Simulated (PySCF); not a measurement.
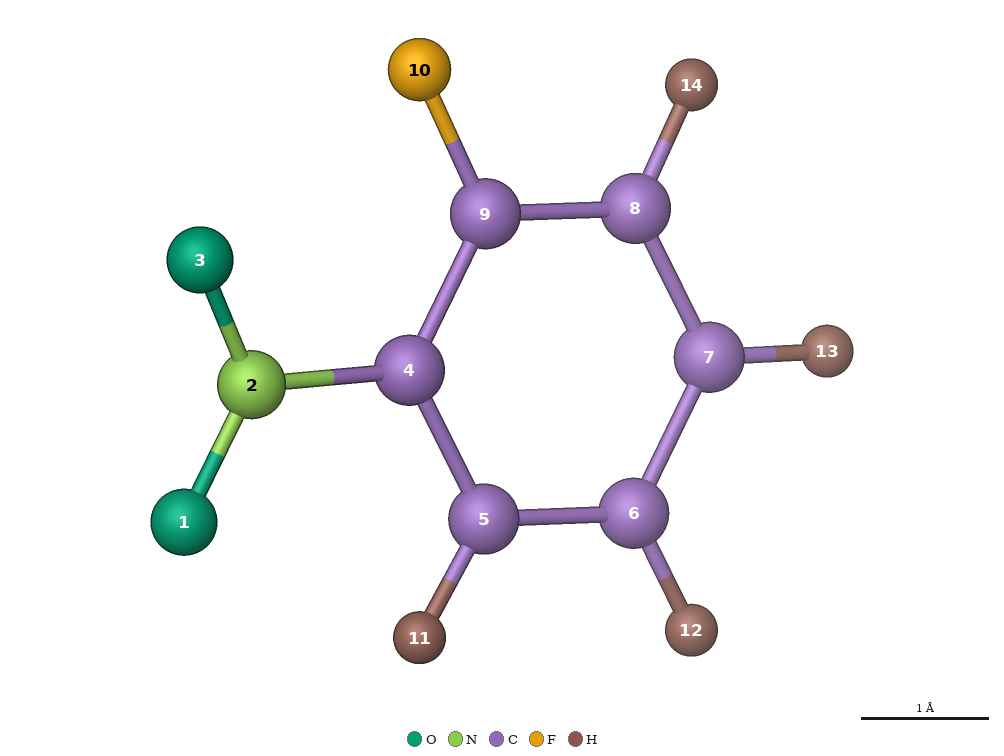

Numbered structure. The geometry was computed by an optimisation with PBE0-D3(BJ)/def2-SVP. No frequency run is at hand to confirm it as a minimum.

Estimate the angles O1–N2–C4, C4–C5–C6, C4–C9–C8, C4–C9–F10, C5–C4–C9, C5–C6–H12, C6–C7–C8, C6–C7–H13, C7–C6–H12, C7–C8–C9, C8–C7–H13, C9–C8–H14.

```csv
angle,degrees
O1–N2–C4,116.9
C4–C5–C6,120.3
C4–C9–C8,119.5
C4–C9–F10,122.5
C5–C4–C9,120.0
C5–C6–H12,119.9
C6–C7–C8,120.4
C6–C7–H13,120.2
C7–C6–H12,120.5
C7–C8–C9,120.2
C8–C7–H13,119.4
C9–C8–H14,118.0
```

Time and hardware: the PBE0-D3(BJ)/def2-SVP geometry optimisation behind this (14 atoms in its input) took 2.7 min of wall time on one thread of Arm Neoverse V1, with a peak memory of 0.64 GiB. The host was shared, so the time is rough.
